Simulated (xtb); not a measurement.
**Frequency calculation, with input and output: BSi2PH8O (part 1 of 2)**

System: BSi2PH8O, SMILES [SiH3]OBP[SiH3].
Method: GFN2-xTB (xtb 6.7.1).

The geometry was optimised with GFN2-xTB.

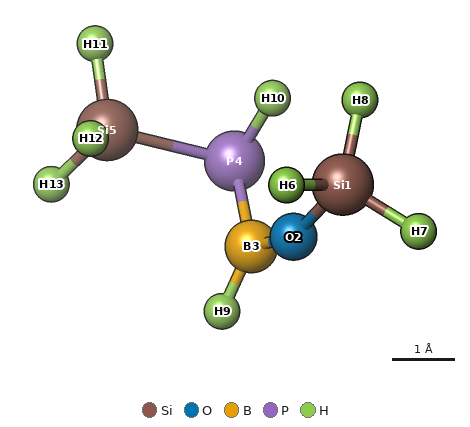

*The structure (ball-and-stick view, seen at a tilt; atoms are numbered from 1 in the order of the input).*

Bond lengths as drawn: B–H 1.18 Å, B–O 1.31 Å, B–P 1.89 Å, H–P 1.38 Å, H–Si 1.46 to 1.47 Å, O–Si 1.62 Å and P–Si 2.23 Å.

## The input (input.xyz)
```
13

Si    -2.01558700     0.62300100     1.29952400
O     -0.73827400     1.24794300     0.53032200
B      0.21847800     1.26482000    -0.36606400
P      0.36458600    -0.01643900    -1.75273200
Si     1.94297600    -1.24346300    -0.77503000
H     -1.46368500     0.22044200     2.59184100
H     -2.96066500     1.73342200     1.34858300
H     -2.58235600    -0.53243500     0.59591800
H      1.03818100     2.11229200    -0.31494300
H     -0.69198800    -0.82747900    -1.38062600
H      1.78920500    -2.59168800    -1.32234100
H      1.86857200    -1.33384000     0.69085200
H      3.23055700    -0.65656800    -1.14531400
```

## File .CHRG
```
0
```

## File .UHF
```
0
```

## File detailed.inp
```
$hess
   sccacc=100
$end
```

Run on 1 thread of Intel Xeon @ 2.50GHz (Skylake/Cascade Lake), 189 GiB of memory available, shared host.

Command:
```bash
xtb input.xyz --hess --gfn2 -I detailed.inp > input.out
```

## What the program printed
```
* xtb version 6.7.1
   ID    Z sym.   atoms
    1   14 Si     1, 5
    2    8 O      2
    3    5 B      3
    4   15 P      4
    5    1 H      6-13

           -------------------------------------------------
          |                Calculation Setup                |
           -------------------------------------------------

          program call               : xtb input.xyz --hess --gfn2 -I detailed.inp
          coordinate file            : input.xyz
          omp threads                :                     1

           -------------------------------------------------
          |                 G F N 2 - x T B                 |
           -------------------------------------------------

      * Hamiltonian:
        H0-scaling (s, p, d)           1.850000    2.230000    2.230000
        zeta-weighting                 0.500000
      * Dispersion:
        s8                             2.700000
        a1                             0.520000
        a2                             5.000000
        s9                             5.000000
      * Repulsion:
        kExp                           1.500000    1.000000
        rExp                           1.000000
      * Coulomb:
        alpha                          2.000000
        third order                    shell-resolved
        anisotropic                    true
        a3                             3.000000
        a5                             4.000000
        cn-shift                       1.200000
        cn-exp                         4.000000
        max-rad                        5.000000

          ...................................................
          :                      SETUP                      :
          :.................................................:
          :  # basis functions                  46          :
          :  # atomic orbitals                  43          :
          :  # shells                           21          :
          :  # electrons                        30          :
          :  max. iterations                   250          :
          :  Hamiltonian                  GFN2-xTB          :
          :  restarted?                      false          :
          :  GBSA solvation                  false          :
          :  PC potential                    false          :
          :  electronic temp.          300.0000000     K    :
          :  accuracy                    1.0000000          :
          :  -> integral cutoff          0.2500000E+02      :
          :  -> integral neglect         0.1000000E-07      :
          :  -> SCF convergence          0.1000000E-05 Eh   :
          :  -> wf. convergence          0.1000000E-03 e    :
          :  Broyden damping             0.4000000          :
          :  net charge                          0          :
          :  unpaired electrons                  0          :
          ...................................................

 iter      E             dE          RMSdq      gap      omega  full diag
   1    -15.2543294 -0.152543E+02  0.892E+00    4.59       0.0  T
   2    -15.5588594 -0.304530E+00  0.632E+00    3.05       1.0  T
   3    -15.5728087 -0.139493E-01  0.324E+00    3.72       1.0  T
   4    -15.5627266  0.100821E-01  0.271E+00    3.19       1.0  T
   5    -15.5880809 -0.253544E-01  0.977E-01    3.53       1.0  T
   6    -15.5904339 -0.235298E-02  0.406E-01    3.68       1.0  T
   7    -15.5908545 -0.420623E-03  0.143E-01    3.63       1.0  T
   8    -15.5908568 -0.222912E-05  0.852E-02    3.62       1.0  T
   9    -15.5908592 -0.243867E-05  0.412E-02    3.62       1.0  T
  10    -15.5908648 -0.557985E-05  0.225E-02    3.62       1.2  T
  11    -15.5908652 -0.451779E-06  0.566E-03    3.63       4.9  T
  12    -15.5908654 -0.132721E-06  0.221E-03    3.63      12.6  T
  13    -15.5908654 -0.125450E-07  0.589E-04    3.63      47.1  T
  14    -15.5908654  0.435081E-09  0.416E-04    3.63      66.7  T

   *** convergence criteria satisfied after 14 iterations ***

         #    Occupation            Energy/Eh            Energy/eV
      -------------------------------------------------------------
         1        2.0000           -0.7716371             -20.9973
       ...           ...                  ...                  ...
         9        2.0000           -0.4474842             -12.1767
        10        2.0000           -0.4434256             -12.0662
        11        2.0000           -0.4377631             -11.9121
        12        2.0000           -0.4346124             -11.8264
        13        2.0000           -0.4269336             -11.6175
        14        2.0000           -0.3903723             -10.6226
        15        2.0000           -0.3712198             -10.1014 (HOMO)
        16                         -0.2379869              -6.4760 (LUMO)
        17                         -0.2037291              -5.5438
        18                         -0.1925819              -5.2404
        19                         -0.1913008              -5.2056
        20                         -0.1870967              -5.0912
       ...                                ...                  ...
        43                          1.0290978              28.0032
      -------------------------------------------------------------
                  HL-Gap            0.1332329 Eh            3.6255 eV
             Fermi-level           -0.3046034 Eh           -8.2887 eV

 SCC (total)                   0 d,  0 h,  0 min,  0.026 sec
 SCC setup                      ...        0 min,  0.000 sec (  0.646%)
 Dispersion                     ...        0 min,  0.000 sec (  0.364%)
 classical contributions        ...        0 min,  0.000 sec (  0.154%)
 integral evaluation            ...        0 min,  0.003 sec ( 12.894%)
 iterations                     ...        0 min,  0.015 sec ( 55.741%)
 molecular gradient             ...        0 min,  0.008 sec ( 29.220%)
 printout                       ...        0 min,  0.000 sec (  0.888%)

         :::::::::::::::::::::::::::::::::::::::::::::::::::::
         ::                     SUMMARY                     ::
         :::::::::::::::::::::::::::::::::::::::::::::::::::::
         :: total energy             -15.463960481658 Eh    ::
         :: gradient norm              0.000297595607 Eh/a0 ::
         :: HOMO-LUMO gap              3.625451856774 eV    ::
         ::.................................................::
         :: SCC energy               -15.590845878259 Eh    ::
         :: -> isotropic ES            0.071434736928 Eh    ::
         :: -> anisotropic ES         -0.003328273238 Eh    ::
         :: -> anisotropic XC          0.000815185863 Eh    ::
         :: -> dispersion             -0.009871063741 Eh    ::
         :: repulsion energy           0.126885396601 Eh    ::
         :: add. restraining           0.000000000000 Eh    ::
         :: total charge              -0.000000000000 e     ::
         :::::::::::::::::::::::::::::::::::::::::::::::::::::

           -------------------------------------------------
          |                Numerical Hessian                |
           -------------------------------------------------
step length          :   0.00500
SCC accuracy         : 100.00000
Hessian scale factor :   1.00000
frozen atoms in %    :   0.00000    0
RMS gradient         :   0.00030
estimated CPU  time      0.01 min

writing file <hessian>.

 projected vibrational frequencies (cm⁻¹)
eigval :       -0.00    -0.00    -0.00    -0.00     0.00     0.00
eigval :       28.31    60.42    80.83   101.38   108.89   219.45
eigval :      324.46   474.59   498.66   508.89   586.44   606.27
eigval :      636.71   687.91   733.67   740.11   747.06   757.13
eigval :      766.88   795.11   804.58   809.67   825.44  1081.35
eigval :     1383.56  2201.20  2233.20  2261.94  2274.98  2287.13
eigval :     2310.47  2328.59  2538.60
           -------------------------------------------------
          |                Property Printout                |
           -------------------------------------------------

    * Orbital Energies and Occupations

         #    Occupation            Energy/Eh            Energy/eV
      -------------------------------------------------------------
         1        2.0000           -0.7716355             -20.9973
       ...           ...                  ...                  ...
         3        2.0000           -0.6656695             -18.1138
         4        2.0000           -0.6236920             -16.9715
         5        2.0000           -0.5454342             -14.8420
         6        2.0000           -0.5222906             -14.2123
         7        2.0000           -0.5210348             -14.1781
         8        2.0000           -0.4771535             -12.9840
         9        2.0000           -0.4474831             -12.1766
        10        2.0000           -0.4434244             -12.0662
        11        2.0000           -0.4377616             -11.9121
        12        2.0000           -0.4346111             -11.8264
        13        2.0000           -0.4269324             -11.6174
        14        2.0000           -0.3903710             -10.6225
        15        2.0000           -0.3712185             -10.1014 (HOMO)
        16                         -0.2379833              -6.4759 (LUMO)
        17                         -0.2037274              -5.5437
        18                         -0.1925790              -5.2403
        19                         -0.1912991              -5.2055
        20                         -0.1870947              -5.0911
        21                         -0.1756176              -4.7788
        22                         -0.1711256              -4.6566
        23                         -0.1660986              -4.5198
        24                         -0.1231481              -3.3510
        25                         -0.0869131              -2.3650
        26                         -0.0588712              -1.6020
       ...                                ...                  ...
        43                          1.0290993              28.0032
      -------------------------------------------------------------
                  HL-Gap            0.1332352 Eh            3.6255 eV
             Fermi-level           -0.3046009 Eh           -8.2886 eV

     #   Z          covCN         q      C6AA      α(0)
     1  14 Si       3.550     0.512    98.759    19.143
     2   8 O        1.565    -0.395    20.820     6.157
     3   5 B        2.703     0.369    16.179     6.748
     4  15 P        2.867    -0.386   178.761    24.027
     5  14 Si       3.685     0.463    98.183    18.982
     6   1 H        0.919    -0.082     4.960     3.483
     7   1 H        0.919    -0.077     4.818     3.433
     8   1 H        0.917    -0.087     5.119     3.539
     9   1 H        0.935    -0.126     6.543     4.000
    10   1 H        0.977     0.018     2.750     2.591
    11   1 H        0.918    -0.067     4.534     3.330
    12   1 H        0.916    -0.073     4.700     3.391
    13   1 H        0.919    -0.071     4.637     3.368

 Mol. C6AA /au·bohr⁶  :       3455.744828
 Mol. C8AA /au·bohr⁸  :     138109.148739
 Mol. α(0) /au        :        102.191172

Wiberg/Mayer (AO) data.
largest (>0.10) Wiberg bond orders for each atom
```

Cost: the xtb run behind this (13 atoms in its input) took 1.2 s on one thread of Intel Xeon at 2.5 GHz (Skylake/Cascade Lake). The machine was shared, so the time is rough.
